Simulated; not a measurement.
System CmAs (space group P6_3/mmc, No. 194); source of the atomic positions: coordinates from a relaxation at fixed volume with DFT PBE+U, scalar-relativistic, plane waves, PAW; the starting structure was generated, so it need not be a known form of this composition.

```xyz
4
Lattice="4.8497 0.0000 0.0000 -2.4249 4.2000 0.0000 0.0000 0.0000 13.0231" Properties=species:S:1:pos:R:3 pbc="T T T"
Cm    0.0000    2.8000    3.2558
Cm    2.4249    1.4000    9.7673
As    0.0000    2.8000    9.7673
As    2.4249    1.4000    3.2558
```

Describe how the polyhedra about Cm are linked (bonds: As–Cm below 3.1 Å).

Cm: CmAs3 triangle, sharing corners with six neighbours.

They form layers of corner-sharing triangles parallel to (001).

Centre to centre across a shared corner: 4.85 Å.

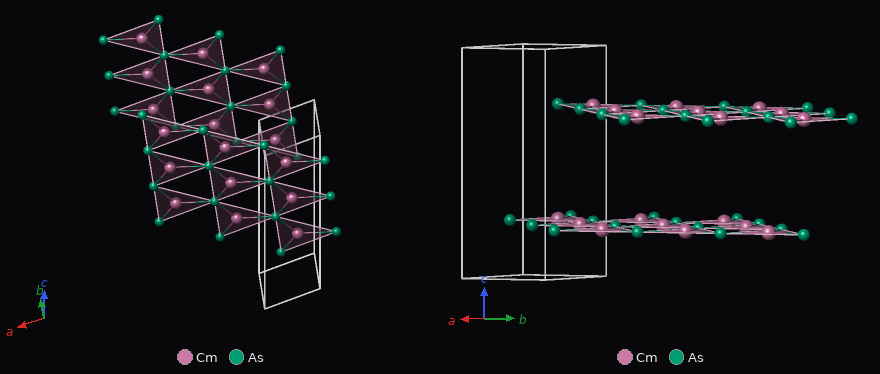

Polyhedra are drawn about Cm (bonds: As–Cm below 3.1 Å); other atoms are plain spheres. Two views of the same piece.

Timing: the PBE+U fixed-volume relaxation behind this (4 atoms in its input) took 2.2 min of wall time on 2 threads (processor not recorded). The program was a development build.
